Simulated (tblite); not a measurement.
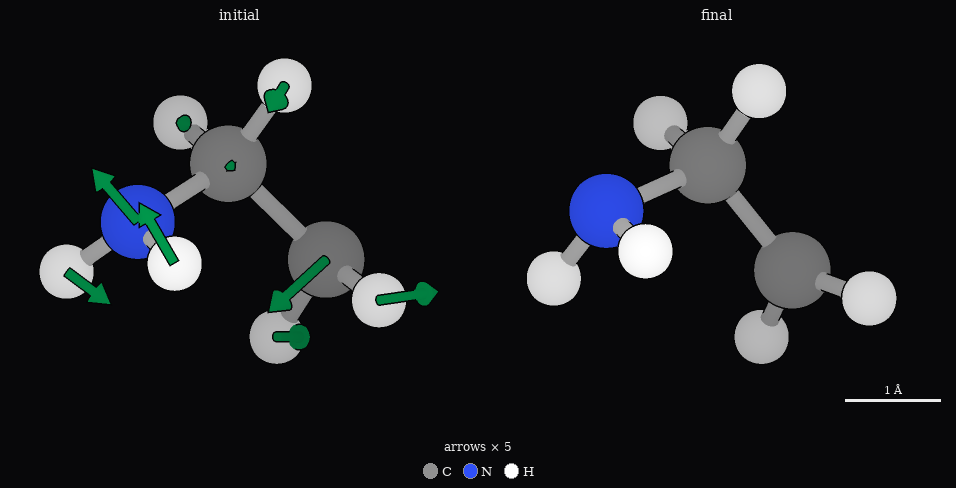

The structure of C₂H₆N (multiplicity 2) before (left) and after (right) a relaxation, at one scale. The green arrows give the displacements, magnified 5 times.

The picture is a ball-and-stick view, seen at a tilt.

All numbers below come from GFN2-xTB geometry optimisation, gas phase in tblite 0.8.0. 

Q: What changed between the two?

A: The largest move after the best rigid fit is that of a C atom, 0.20 Å. Largest moves by element: C 0.20 Å, H 0.18 Å, N 0.16 Å. Some distances before and after: C–C 1.522 → 1.474 Å, C–N 1.434 → 1.477 Å, C–H 1.114 → 1.074 Å, C–H 1.119 → 1.092 Å. Among the angles between lasting bonds that change: C–C–H 108.9° → 119.6°, C–C–H 110.1° → 120.1°, H–C–H 109.0° → 117.5°. Over 35 geometry steps the energy falls by 38.0 kJ/mol.

Cost: the GFN2-xTB geometry optimisation behind this (9 atoms in its input) took 0.06 s (wall time) on one thread of Arm Neoverse V2, with a peak memory of 0.18 GiB. The host was shared with other jobs.
